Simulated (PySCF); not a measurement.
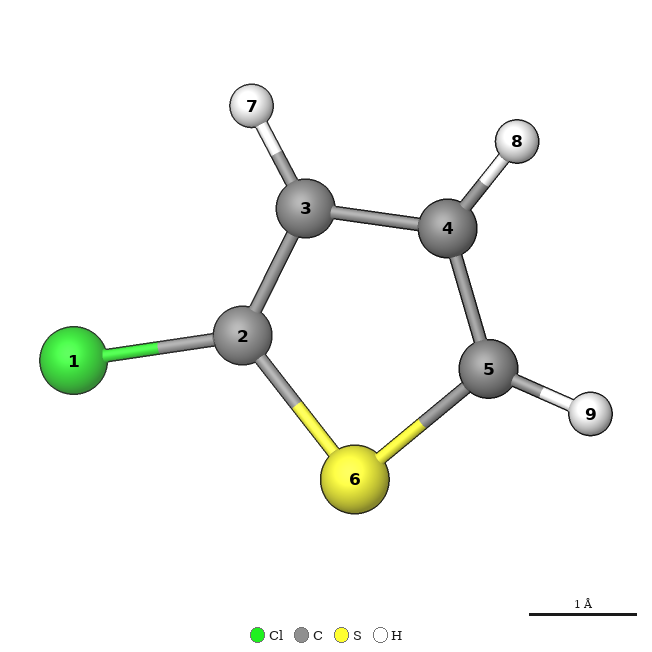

Orthographic view with a scale bar. The computed structure is the end point of a PBE0-D3(BJ)/def2-SVP optimisation. No frequency run is at hand to confirm it as a minimum.

Reconstruct the coordinates (Å) as seen: x to the right, y up, z towards the viewer, origin at the mean of the atomic positions.

```xyz
9
C4H3ClS
Cl  -2.72  -0.63  -1.06
C   -1.13  -0.39  -0.46
C   -0.54   0.80  -0.12
C    0.79   0.61   0.35
C    1.17  -0.70   0.36
S   -0.08  -1.74  -0.20
H   -1.05   1.76  -0.21
H    1.44   1.42   0.67
H    2.13  -1.13   0.67
```

The PBE0-D3(BJ)/def2-SVP geometry optimisation behind this (9 atoms in its input) took 33 s (wall time) on one thread (processor not recorded).
